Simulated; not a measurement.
Sb2Si3: geometry relaxation (part 1 of 2)

Sb2Si3 (Amm2, 5 atoms in the cell), computed with DFT PBE, scalar-relativistic, plane waves, PAW, no spin polarisation.

The structure was made by a generator, so it may or may not be a known phase. Figures and captions count atoms from 1; the log counts them from 0 in places.

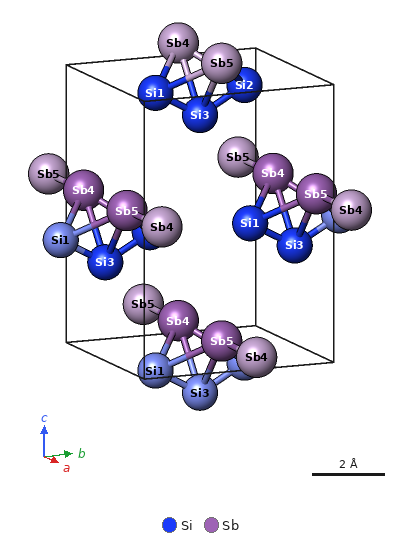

**Figure 1.** The starting structure (ball-and-stick view of the cell 2 times as large as that of the calculation, set on its symmetry axes, seen slightly off an axis; neighbours outside the cell are drawn fainter; atoms are numbered from 1 in the order of the input). An atom can appear more than once, as a periodic image.

Input file
```yaml
crystal:
  lattice:
    - [5.52260932, 0.0, 0.0]
    - [0.0, 2.90594371, 3.98930205]
    - [0.0, -2.90594371, 3.98930205]
  atoms:
    - { symbol: Si, position: [0.5, 0.21402045, 0.68393202] }
    - { symbol: Si, position: [0.5, 0.68393202, 0.21402045] }
    - { symbol: Si, position: [0.5, 0.35492141, 0.35492141] }
    - { symbol: Sb, position: [0.22288324, 0.57774372, 0.57774372] }
    - { symbol: Sb, position: [0.77711676, 0.57774372, 0.57774372] }
basis:
  ecutwfc: 420
kpoints:
  mp_grid: { grid: [4, 4, 4] }
hamiltonian:
  xc: pbe
scf:
  occupations: { method: gaussian, width: 0.1 }
  lower_state_search: "off"
output:
  forces: true
  stress: true
  eigenvalues: true
relax:
  adjacent_minimum: "off"
  f_tol: 0.04
  max_steps: 70
  cell: { stress_tol: 0.4 }
```

Run as:
```bash
dft run input.yaml --threads 1 --pin off --max-ram 2560MiB --backend cpu --events-out ev --progress --plain --runs-dir out
```

What the program printed
```
Engine: dft, x86_64-unknown-linux-gnu
Pseudopotentials: kind: paw
Pseudopotential: Si, paw, valence charge 4, recommended cutoff 420 eV (normal), Si.paw
Pseudopotential: Sb, paw, valence charge 15, recommended cutoff 420 eV (normal), Sb.paw
Functional definition: PBE
  parameter kappa = 0.804
  parameter beta = 0.06672455060314922
  exchange = pbe_x(kappa = kappa, mu = beta*pi^2/3)
  correlation = pbe_c(beta = beta)
Crystal: 5 atoms, lattice volume = 128.044 Å³
Basis set: ecut = 420 eV, 2535 PW (Γ), exchange–correlation on 80×72×72 points (8 copies of the dense FFT grid, shifted against one another)
Bands: 26, of which v1, the nominal top of the filled ones, is band 21 counted from 1 (20 counted from 0)
Symmetry: 4 space group operations
Space group: Amm2 (ITA 38), of the structure as read, at distance tolerance 5.0e-5 Å
k-points: 21 of 64 (time reversal used)
Non-local potential: Si, projectors of the file, l = 0: 2, l = 1: 2, l = 2: 2
Non-local potential: Sb, projectors of the file, l = 0: 2, l = 1: 2, l = 2: 2, l = 3: 2
PAW form: soft (Blöchl's): semilocal exchange-correlation on the pseudo side does not see the compensation charge
PAW one-centre angular grid: Si, 110 points (default); XC on 64 Gauss nodes
PAW one-centre angular grid: Sb, 590 points (default); XC on 64 Gauss nodes
Initial density: superposition of atomic densities (neutral atoms: chi_scale 0, normalization atom), corrected by the library's trained network
Initial wavefunctions: pseudopotential atomic-orbital guess
Functional: x = pbe(κ = 0.804, μ = 0.2195149727645171), c = pbe(β = 0.06672455060314922)
SCF iter   1: F=—  HF=-14850.753314 eV  |F-HF|=—  |Δ(HF+E_count)|=         —  Δρ=8.57e-3  dr2=1.90e-1  ethr=1.77e-3  ⟨swp⟩=7.5  Hψ=3100  notcnv=0
preconditioner: auto → LDOS  [metal: Δε(μ)=0.030 eV  Ē_g=7.467 eV  σ=0.100 eV  W_gap=0.17  n_scr=22 (ndim 8)  ℏωp=14.7 eV  f_vac=0.108  D(μ)=3.68/eV (n_scr^D=24)  β→1.0]
SCF iter   2: F=—  HF=-14850.714194 eV  |F-HF|=—  |Δ(HF+E_count)|=   3.91e-2  Δρ=4.28e-3  dr2=3.32e-2  ethr=4.52e-4  ⟨swp⟩=3.9  Hψ=1326  notcnv=0  defer=6
SCF iter   3: F=—  HF=-14850.716025 eV  |F-HF|=—  |Δ(HF+E_count)|=   1.83e-3  Δρ=2.44e-3  dr2=1.98e-2  ethr=7.91e-5  ⟨swp⟩=2.0  Hψ=1079  notcnv=0  defer=6
SCF iter   4: F=—  HF=-14850.712177 eV  |F-HF|=—  |Δ(HF+E_count)|=   3.85e-3  Δρ=9.68e-4  dr2=3.66e-3  ethr=4.72e-5  ⟨swp⟩=2.3  Hψ=990  notcnv=0  defer=6
SCF iter   5: F=—  HF=-14850.711460 eV  |F-HF|=—  |Δ(HF+E_count)|=   7.16e-4  Δρ=3.03e-4  dr2=3.16e-4  ethr=8.72e-6  ⟨swp⟩=2.6  Hψ=887  notcnv=0  defer=6
SCF iter   6: F=—  HF=-14850.711420 eV  |F-HF|=—  |Δ(HF+E_count)|=   4.03e-5  Δρ=7.50e-5  dr2=1.50e-5  ethr=7.52e-7  ⟨swp⟩=2.8  Hψ=1034  notcnv=0  defer=6
SCF iter   7: F=—  HF=-14850.711428 eV  |F-HF|=—  |Δ(HF+E_count)|=   8.22e-6  Δρ=2.82e-5  dr2=1.46e-6  ethr=3.58e-8  ⟨swp⟩=3.0  Hψ=1107  notcnv=0  defer=6
SCF iter   8: F=—  HF=-14850.711431 eV  |F-HF|=—  |Δ(HF+E_count)|=   2.41e-6  Δρ=9.90e-6  dr2=1.72e-7  ethr=3.48e-9  ⟨swp⟩=3.1  Hψ=1091  notcnv=0  defer=6
SCF iter   9: F=-14850.711431 eV  HF=-14850.711431 eV  |F-HF|=9.22e-9  |Δ(HF+E_count)|=   2.16e-7  Δρ=3.01e-6  dr2=1.79e-8  ethr=2.38e-10  ⟨swp⟩=8.3  Hψ=2758  notcnv=0
SCF 1 converged in 9 iterations: F = -14850.711431 eV  dr2 = 1.79e-8
  greatest PAW one-centre occupation: 0.997 electrons in one spin orbital (limit 2), on the Sb atom at site 4 (counted from 0), in its partial waves of l = 2
relax step   1: F+E_penalty+E_count = -14850.71143106 eV  Δ(F+E_penalty+E_count) = +0.000e0 eV  max|allowed force component| = 3.898e1 eV/Å  Δτ_max = 0.0000 Å  P = +73.340 GPa  Ω = 128.044 Å³  (9 SCF iters, dr2 threshold 1.00e-7 eV, accepted)
Crystal: 5 atoms, lattice volume = 134.851 Å³
Basis set: ecut = 420 eV, 2643 PW (Γ), exchange–correlation on 80×72×72 points (8 copies of the dense FFT grid, shifted against one another)
Initial density: handed on by an earlier stage of this run
Initial wavefunctions: those handed on with the density
SCF iter   1: F=—  HF=-14867.487371 eV  |F-HF|=—  |Δ(HF+E_count)|=         —  Δρ=2.94e-2  dr2=2.75e0  ethr=3.10e-3  ⟨swp⟩=7.9  Hψ=2795  notcnv=0
preconditioner: auto → LDOS  [metal: Δε(μ)=0.036 eV  Ē_g=7.659 eV  σ=0.100 eV  W_gap=0.20  n_scr=24 (ndim 8)  ℏωp=15.0 eV  f_vac=0.124  D(μ)=2.98/eV (n_scr^D=20)  β→1.0]
SCF iter   2: F=—  HF=-14867.631637 eV  |F-HF|=—  |Δ(HF+E_count)|=   1.44e-1  Δρ=3.15e-2  dr2=3.39e0  ethr=3.10e-3  ⟨swp⟩=4.9  Hψ=1610  notcnv=0  defer=6
SCF iter   3: F=—  HF=-14866.697562 eV  |F-HF|=—  |Δ(HF+E_count)|=   9.34e-1  Δρ=4.85e-3  dr2=5.03e-2  ethr=3.10e-3  ⟨swp⟩=3.1  Hψ=1258  notcnv=0  defer=9
SCF iter   4: F=—  HF=-14866.691889 eV  |F-HF|=—  |Δ(HF+E_count)|=   5.67e-3  Δρ=1.59e-3  dr2=4.50e-3  ethr=1.20e-4  ⟨swp⟩=2.0  Hψ=917  notcnv=0  defer=8
SCF iter   5: F=—  HF=-14866.690854 eV  |F-HF|=—  |Δ(HF+E_count)|=   1.04e-3  Δρ=4.83e-4  dr2=4.53e-4  ethr=1.07e-5  ⟨swp⟩=2.0  Hψ=983  notcnv=0  defer=8
SCF iter   6: F=—  HF=-14866.690867 eV  |F-HF|=—  |Δ(HF+E_count)|=   1.31e-5  Δρ=1.38e-4  dr2=3.61e-5  ethr=1.08e-6  ⟨swp⟩=2.0  Hψ=990  notcnv=0  defer=8
SCF iter   7: F=—  HF=-14866.690869 eV  |F-HF|=—  |Δ(HF+E_count)|=   1.95e-6  Δρ=4.32e-5  dr2=3.80e-6  ethr=8.60e-8  ⟨swp⟩=2.0  Hψ=984  notcnv=0  defer=8
SCF iter   8: F=-14866.690870 eV  HF=-14866.690870 eV  |F-HF|=2.95e-7  |Δ(HF+E_count)|=   1.28e-6  Δρ=1.28e-5  dr2=3.91e-7  ethr=1.19e-9  ⟨swp⟩=9.5  Hψ=2905  notcnv=0
SCF 2 converged in 8 iterations: F = -14866.690870 eV  dr2 = 3.91e-7
[... from here on the iterations of each SCF are left out, up to the last one ...]
relax step   2: F+E_penalty+E_count = -14866.69087022 eV  Δ(F+E_penalty+E_count) = -1.598e1 eV  max|allowed force component| = 1.397e1 eV/Å  Δτ_max = 0.2000 Å  P = +30.958 GPa  Ω = 134.851 Å³  energy of the carried Pulay correction = -1.813e-3 eV  (8 SCF iters, dr2 threshold 5.00e-7 eV, accepted)
Crystal: 5 atoms, lattice volume = 150.377 Å³
Basis set: ecut = 420 eV, 2953 PW (Γ), exchange–correlation on 80×72×72 points (8 copies of the dense FFT grid, shifted against one another)
preconditioner: auto → LDOS  [metal: Δε(μ)=0.079 eV  Ē_g=7.230 eV  σ=0.100 eV  W_gap=0.37  n_scr=24 (ndim 8)  ℏωp=14.2 eV  f_vac=0.160  D(μ)=2.90/eV (n_scr^D=20)  β→1.0]
SCF 3 converged in 8 iterations: F = -14870.844027 eV  dr2 = 3.11e-7
relax step   3: F+E_penalty+E_count = -14870.84402690 eV  Δ(F+E_penalty+E_count) = -4.153e0 eV  max|allowed force component| = 6.776e0 eV/Å  Δτ_max = 0.0934 Å  P = +13.474 GPa  Ω = 150.377 Å³  energy of the carried Pulay correction = -5.618e-3 eV  (8 SCF iters, dr2 threshold 5.00e-7 eV, accepted)
Crystal: 5 atoms, lattice volume = 162.717 Å³
Basis set: ecut = 420 eV, 3189 PW (Γ), exchange–correlation on 80×72×72 points (8 copies of the dense FFT grid, shifted against one another)
preconditioner: auto → LDOS  [metal: Δε(μ)=0.027 eV  Ē_g=6.820 eV  σ=0.100 eV  W_gap=0.15  n_scr=24 (ndim 8)  ℏωp=13.7 eV  f_vac=0.168  D(μ)=3.61/eV (n_scr^D=22)  β→1.0]
SCF 4 converged in 8 iterations: F = -14872.480391 eV  dr2 = 1.03e-7
relax step   4: F+E_penalty+E_count = -14872.48039075 eV  Δ(F+E_penalty+E_count) = -1.636e0 eV  max|allowed force component| = 2.554e0 eV/Å  Δτ_max = 0.0851 Å  P = +4.089 GPa  Ω = 162.717 Å³  energy of the carried Pulay correction = -8.355e-3 eV  (8 SCF iters, dr2 threshold 5.00e-7 eV, accepted)
Crystal: 5 atoms, lattice volume = 165.396 Å³
Basis set: ecut = 420 eV, 3247 PW (Γ), exchange–correlation on 80×72×72 points (8 copies of the dense FFT grid, shifted against one another)
preconditioner: auto → LDOS  [insulator: Δε(μ)=0.114 eV  Ē_g=6.686 eV  σ=0.100 eV  W_gap=0.58  n_scr=24 (ndim 8)  ℏωp=13.5 eV  f_vac=0.165  D(μ)=2.34/eV (n_scr^D=16)  ε∞_Penn≈5.1  β→1.0]
SCF 5 converged in 7 iterations: F = -14873.003915 eV  dr2 = 6.01e-8
relax step   5: F+E_penalty+E_count = -14873.00391497 eV  Δ(F+E_penalty+E_count) = -5.235e-1 eV  max|allowed force component| = 1.104e0 eV/Å  Δτ_max = 0.1672 Å  P = +0.066 GPa  Ω = 165.396 Å³  energy of the carried Pulay correction = -8.920e-3 eV  (7 SCF iters, dr2 threshold 5.00e-7 eV, accepted)
Crystal: 5 atoms, lattice volume = 156.503 Å³
Basis set: ecut = 420 eV, 3067 PW (Γ), exchange–correlation on 80×72×72 points (8 copies of the dense FFT grid, shifted against one another)
preconditioner: auto → LDOS  [metal: Δε(μ)=0.062 eV  Ē_g=6.748 eV  σ=0.100 eV  W_gap=0.33  n_scr=24 (ndim 8)  ℏωp=13.9 eV  f_vac=0.141  D(μ)=3.00/eV (n_scr^D=20)  β→1.0]
SCF 6 converged in 7 iterations: F = -14873.203672 eV  dr2 = 7.93e-8
relax step   6: F+E_penalty+E_count = -14873.20367217 eV  Δ(F+E_penalty+E_count) = -1.998e-1 eV  max|allowed force component| = 3.860e-1 eV/Å  Δτ_max = 0.2000 Å  P = -0.077 GPa  Ω = 156.503 Å³  energy of the carried Pulay correction = -7.006e-3 eV  (7 SCF iters, dr2 threshold 5.00e-7 eV, accepted)
Crystal: 5 atoms, lattice volume = 149.539 Å³
Basis set: ecut = 420 eV, 2923 PW (Γ), exchange–correlation on 80×72×72 points (8 copies of the dense FFT grid, shifted against one another)
preconditioner: auto → LDOS  [metal: Δε(μ)=0.027 eV  Ē_g=6.825 eV  σ=0.100 eV  W_gap=0.15  n_scr=24 (ndim 8)  ℏωp=14.2 eV  f_vac=0.126  D(μ)=3.88/eV (n_scr^D=24)  β→1.0]
SCF 7 converged in 6 iterations: F = -14873.252509 eV  dr2 = 4.95e-7
relax step   7: F+E_penalty+E_count = -14873.25250882 eV  Δ(F+E_penalty+E_count) = -4.884e-2 eV  max|allowed force component| = 3.386e-1 eV/Å  Δτ_max = 0.1122 Å  P = +0.583 GPa  Ω = 149.539 Å³  energy of the carried Pulay correction = -5.424e-3 eV  (6 SCF iters, dr2 threshold 5.00e-7 eV, accepted)
Crystal: 5 atoms, lattice volume = 148.961 Å³
Basis set: ecut = 420 eV, 2937 PW (Γ), exchange–correlation on 80×72×72 points (8 copies of the dense FFT grid, shifted against one another)
preconditioner: auto → LDOS  [metal: Δε(μ)=0.074 eV  Ē_g=6.757 eV  σ=0.100 eV  W_gap=0.40  n_scr=24 (ndim 8)  ℏωp=14.3 eV  f_vac=0.121  D(μ)=3.92/eV (n_scr^D=24)  β→1.0]
SCF 8 converged in 7 iterations: F = -14873.375094 eV  dr2 = 1.01e-7
relax step   8: F+E_penalty+E_count = -14873.37509390 eV  Δ(F+E_penalty+E_count) = -1.226e-1 eV  max|allowed force component| = 1.832e-1 eV/Å  Δτ_max = 0.1810 Å  P = -1.069 GPa  Ω = 148.961 Å³  energy of the carried Pulay correction = -5.289e-3 eV  (7 SCF iters, dr2 threshold 5.00e-7 eV, accepted)
Crystal: 5 atoms, lattice volume = 144.261 Å³
Basis set: ecut = 420 eV, 2825 PW (Γ), exchange–correlation on 80×72×72 points (8 copies of the dense FFT grid, shifted against one another)
preconditioner: auto → LDOS  [metal: Δε(μ)=0.089 eV  Ē_g=6.878 eV  σ=0.100 eV  W_gap=0.46  n_scr=22 (ndim 8)  ℏωp=14.5 eV  f_vac=0.117  D(μ)=2.15/eV (n_scr^D=8)  β→1.0]
SCF 9 converged in 6 iterations: F = -14873.448134 eV  dr2 = 3.08e-7
relax step   9: F+E_penalty+E_count = -14873.44813353 eV  Δ(F+E_penalty+E_count) = -7.304e-2 eV  max|allowed force component| = 2.853e-1 eV/Å  Δτ_max = 0.1974 Å  P = -1.040 GPa  Ω = 144.261 Å³  energy of the carried Pulay correction = -4.171e-3 eV  (6 SCF iters, dr2 threshold 5.00e-7 eV, accepted)
Crystal: 5 atoms, lattice volume = 143.129 Å³
preconditioner: auto → LDOS  [insulator: Δε(μ)=0.140 eV  Ē_g=6.935 eV  σ=0.100 eV  W_gap=0.57  n_scr=22 (ndim 8)  ℏωp=14.6 eV  f_vac=0.123  D(μ)=1.68/eV (n_scr^D=6)  ε∞_Penn≈5.4  β→1.0]
SCF 10 converged in 5 iterations: F = -14873.490725 eV  dr2 = 2.29e-7
relax step  10: F+E_penalty+E_count = -14873.49072483 eV  Δ(F+E_penalty+E_count) = -4.259e-2 eV  max|allowed force component| = 3.388e-1 eV/Å  Δτ_max = 0.0269 Å  P = -0.632 GPa  Ω = 143.129 Å³  energy of the carried Pulay correction = -3.896e-3 eV  (5 SCF iters, dr2 threshold 5.00e-7 eV, accepted)
Crystal: 5 atoms, lattice volume = 144.772 Å³
preconditioner: auto → LDOS  [metal: Δε(μ)=0.050 eV  Ē_g=7.054 eV  σ=0.100 eV  W_gap=0.28  n_scr=22 (ndim 8)  ℏωp=14.5 eV  f_vac=0.140  D(μ)=2.78/eV (n_scr^D=20)  β→1.0]
SCF 11 converged in 7 iterations: F = -14873.478540 eV  dr2 = 6.55e-8
relax step  11: F+E_penalty+E_count = -14873.47854014 eV  Δ(F+E_penalty+E_count) = +1.218e-2 eV  max|allowed force component| = 5.893e-1 eV/Å  Δτ_max = 0.1413 Å  P = +0.684 GPa  Ω = 144.772 Å³  energy of the carried Pulay correction = -4.294e-3 eV  (7 SCF iters, dr2 threshold 5.00e-7 eV, rejected (line search))
Crystal: 5 atoms, lattice volume = 142.935 Å³
Basis set: ecut = 420 eV, 2805 PW (Γ), exchange–correlation on 80×72×72 points (8 copies of the dense FFT grid, shifted against one another)
preconditioner: auto → LDOS  [metal: Δε(μ)=0.047 eV  Ē_g=6.983 eV  σ=0.100 eV  W_gap=0.25  n_scr=22 (ndim 8)  ℏωp=14.6 eV  f_vac=0.128  D(μ)=2.53/eV (n_scr^D=16)  β→1.0]
SCF 12 converged in 8 iterations: F = -14873.533641 eV  dr2 = 5.81e-10
relax step  12: F+E_penalty+E_count = -14873.53364121 eV  Δ(F+E_penalty+E_count) = -4.292e-2 eV  max|allowed force component| = 5.588e-2 eV/Å  Δτ_max = 0.0706 Å  P = -0.052 GPa  Ω = 142.935 Å³  energy of the carried Pulay correction = -3.848e-3 eV  (8 SCF iters, accepted)
Crystal: 5 atoms, lattice volume = 143.678 Å³
Basis set: ecut = 420 eV, 2813 PW (Γ), exchange–correlation on 80×72×72 points (8 copies of the dense FFT grid, shifted against one another)
preconditioner: auto → LDOS  [metal: Δε(μ)=0.054 eV  Ē_g=6.988 eV  σ=0.100 eV  W_gap=0.29  n_scr=22 (ndim 8)  ℏωp=14.5 eV  f_vac=0.131  D(μ)=3.14/eV (n_scr^D=22)  β→1.0]
SCF 13 converged in 6 iterations: F = -14873.536935 eV  dr2 = 5.78e-8
relax step  13: F+E_penalty+E_count = -14873.53693502 eV  Δ(F+E_penalty+E_count) = -3.294e-3 eV  max|allowed force component| = 5.997e-2 eV/Å  Δτ_max = 0.0217 Å  P = -0.113 GPa  Ω = 143.678 Å³  energy of the carried Pulay correction = -4.029e-3 eV  (6 SCF iters, dr2 threshold 1.95e-7 eV, accepted)
Crystal: 5 atoms, lattice volume = 143.551 Å³
Basis set: ecut = 420 eV, 2807 PW (Γ), exchange–correlation on 80×72×72 points (8 copies of the dense FFT grid, shifted against one another)
preconditioner: auto → LDOS  [metal: Δε(μ)=0.015 eV  Ē_g=6.987 eV  σ=0.100 eV  W_gap=0.08  n_scr=22 (ndim 8)  ℏωp=14.5 eV  f_vac=0.130  D(μ)=2.47/eV (n_scr^D=16)  β→1.0]
SCF 14 converged in 5 iterations: F = -14873.546184 eV  dr2 = 1.22e-7
relax step  14: F+E_penalty+E_count = -14873.54618371 eV  Δ(F+E_penalty+E_count) = -9.249e-3 eV  max|allowed force component| = 1.187e-1 eV/Å  Δτ_max = 0.0151 Å  P = +0.022 GPa  Ω = 143.551 Å³  energy of the carried Pulay correction = -3.998e-3 eV  (5 SCF iters, dr2 threshold 5.00e-7 eV, accepted)
Crystal: 5 atoms, lattice volume = 143.926 Å³
Basis set: ecut = 420 eV, 2835 PW (Γ), exchange–correlation on 80×72×72 points (8 copies of the dense FFT grid, shifted against one another)
preconditioner: auto → LDOS  [metal: Δε(μ)=0.046 eV  Ē_g=6.991 eV  σ=0.100 eV  W_gap=0.25  n_scr=22 (ndim 8)  ℏωp=14.5 eV  f_vac=0.132  D(μ)=2.60/eV (n_scr^D=20)  β→1.0]
SCF 15 converged in 5 iterations: F = -14873.555249 eV  dr2 = 4.11e-7
relax step  15: F+E_penalty+E_count = -14873.55524949 eV  Δ(F+E_penalty+E_count) = -9.066e-3 eV  max|allowed force component| = 1.154e-1 eV/Å  Δτ_max = 0.0103 Å  P = -0.056 GPa  Ω = 143.926 Å³  energy of the carried Pulay correction = -4.090e-3 eV  (5 SCF iters, dr2 threshold 5.00e-7 eV, accepted)
Crystal: 5 atoms, lattice volume = 144.851 Å³
Basis set: ecut = 420 eV, 2847 PW (Γ), exchange–correlation on 80×72×72 points (8 copies of the dense FFT grid, shifted against one another)
preconditioner: auto → LDOS  [metal: Δε(μ)=0.021 eV  Ē_g=7.010 eV  σ=0.100 eV  W_gap=0.12  n_scr=22 (ndim 8)  ℏωp=14.5 eV  f_vac=0.137  D(μ)=2.78/eV (n_scr^D=20)  β→1.0]
SCF 16 converged in 6 iterations: F = -14873.563206 eV  dr2 = 1.54e-7
relax step  16: F+E_penalty+E_count = -14873.56320616 eV  Δ(F+E_penalty+E_count) = -7.957e-3 eV  max|allowed force component| = 8.450e-2 eV/Å  Δτ_max = 0.0483 Å  P = +0.313 GPa  Ω = 144.851 Å³  energy of the carried Pulay correction = -4.313e-3 eV  (6 SCF iters, dr2 threshold 5.00e-7 eV, accepted)
Crystal: 5 atoms, lattice volume = 146.232 Å³
Basis set: ecut = 420 eV, 2855 PW (Γ), exchange–correlation on 80×72×72 points (8 copies of the dense FFT grid, shifted against one another)
preconditioner: auto → LDOS  [metal: Δε(μ)=0.063 eV  Ē_g=7.008 eV  σ=0.100 eV  W_gap=0.32  n_scr=22 (ndim 8)  ℏωp=14.4 eV  f_vac=0.143  D(μ)=2.62/eV (n_scr^D=20)  β→1.0]
SCF 17 converged in 6 iterations: F = -14873.565926 eV  dr2 = 8.72e-8
relax step  17: F+E_penalty+E_count = -14873.56592630 eV  Δ(F+E_penalty+E_count) = -2.720e-3 eV  max|allowed force component| = 2.018e-1 eV/Å  Δτ_max = 0.0237 Å  P = +0.271 GPa  Ω = 146.232 Å³  energy of the carried Pulay correction = -4.644e-3 eV  (6 SCF iters, dr2 threshold 5.00e-7 eV, accepted)
Crystal: 5 atoms, lattice volume = 146.649 Å³
Basis set: ecut = 420 eV, 2879 PW (Γ), exchange–correlation on 80×72×72 points (8 copies of the dense FFT grid, shifted against one another)
preconditioner: auto → LDOS  [metal: Δε(μ)=0.086 eV  Ē_g=6.977 eV  σ=0.100 eV  W_gap=0.44  n_scr=22 (ndim 8)  ℏωp=14.4 eV  f_vac=0.143  D(μ)=2.93/eV (n_scr^D=20)  β→1.0]
SCF 18 converged in 6 iterations: F = -14873.568553 eV  dr2 = 4.93e-8
relax step  18: F+E_penalty+E_count = -14873.56855258 eV  Δ(F+E_penalty+E_count) = -2.626e-3 eV  max|allowed force component| = 3.820e-2 eV/Å  Δτ_max = 0.0194 Å  P = -0.158 GPa  Ω = 146.649 Å³  energy of the carried Pulay correction = -4.743e-3 eV  (6 SCF iters, dr2 threshold 5.00e-7 eV, accepted)
Basis set: ecut = 420 eV, 2879 PW (Γ), exchange–correlation on 90×72×72 points (8 copies of the dense FFT grid, shifted against one another)
Initial wavefunctions: pseudopotential atomic-orbital guess (no wavefunctions were taken with the density)
iter 1 solved again at ethr=7.99e-7 eV; its pass at ethr=3.10e-3 eV (dr2=3.35e-4 eV) is discarded
SCF iter   1: F=—  HF=-14873.587608 eV  |F-HF|=—  |Δ(HF+E_count)|=         —  Δρ=2.67e-4  dr2=2.28e-5  ethr=7.99e-7  ⟨swp⟩=3.3  Hψ=4023  notcnv=0
preconditioner: auto → LDOS  [metal: Δε(μ)=0.074 eV  Ē_g=6.979 eV  σ=0.100 eV  W_gap=0.38  n_scr=22 (ndim 8)  ℏωp=14.4 eV  f_vac=0.144  D(μ)=2.93/eV (n_scr^D=20)  β→1.0]
SCF iter   2: F=—  HF=-14873.587695 eV  |F-HF|=—  |Δ(HF+E_count)|=   8.70e-5  Δρ=5.97e-5  dr2=4.17e-6  ethr=5.43e-8  ⟨swp⟩=2.0  Hψ=995  notcnv=0
SCF iter   3: F=—  HF=-14873.587689 eV  |F-HF|=—  |Δ(HF+E_count)|=   6.02e-6  Δρ=1.68e-5  dr2=2.77e-7  ethr=9.93e-9  ⟨swp⟩=2.0  Hψ=989  notcnv=0
SCF iter   4: F=—  HF=-14873.587689 eV  |F-HF|=—  |Δ(HF+E_count)|=   2.02e-8  Δρ=2.88e-6  dr2=1.12e-8  ethr=6.59e-10  ⟨swp⟩=2.0  Hψ=989  notcnv=0
SCF iter   5: F=-14873.587689 eV  HF=-14873.587689 eV  |F-HF|=1.65e-9  |Δ(HF+E_count)|=   3.29e-9  Δρ=9.52e-7  dr2=2.31e-9  ethr=7.62e-12  ⟨swp⟩=7.0  Hψ=2636  notcnv=0
SCF 19 converged in 5 iterations: F = -14873.587689 eV  dr2 = 2.31e-9
relax step  19: F+E_penalty+E_count = -14873.58768872 eV  Δ(F+E_penalty+E_count) = -1.914e-2 eV  max|allowed force component| = 3.921e-2 eV/Å  Δτ_max = 0.0000 Å  P = +0.043 GPa  Ω = 146.649 Å³  stress off target by 3.86e-1 GPa  SCF on the basis re-selected at this cell (its energy is not comparable with the rows above)  (5 SCF iters)
```

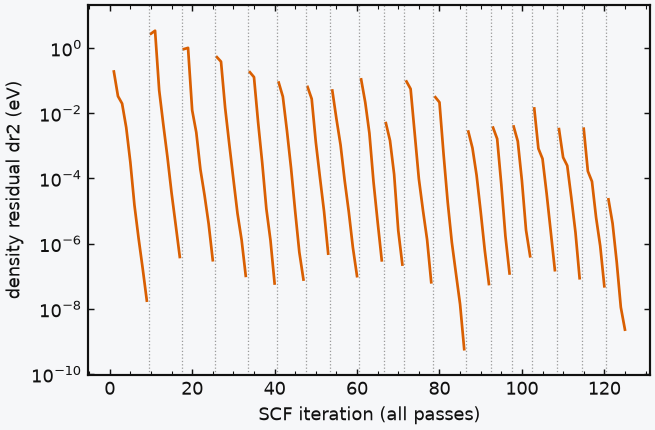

**Figure 2.** Convergence of the self-consistent field: density residual dr2 against the SCF iteration. The dotted lines part the SCF passes of the relaxation: geometry steps, rejected trials and re-solves on a re-selected basis. The 19 passes take 5 to 9 iterations each, 125 in all.

Time and hardware: the PBE cell relaxation behind this (5 atoms in its input) took 2 min of wall time on one thread of Intel Xeon at 2.8 GHz (Skylake/Cascade Lake), with a peak memory of 0.45 GiB. The host was shared, and the program was a development build.
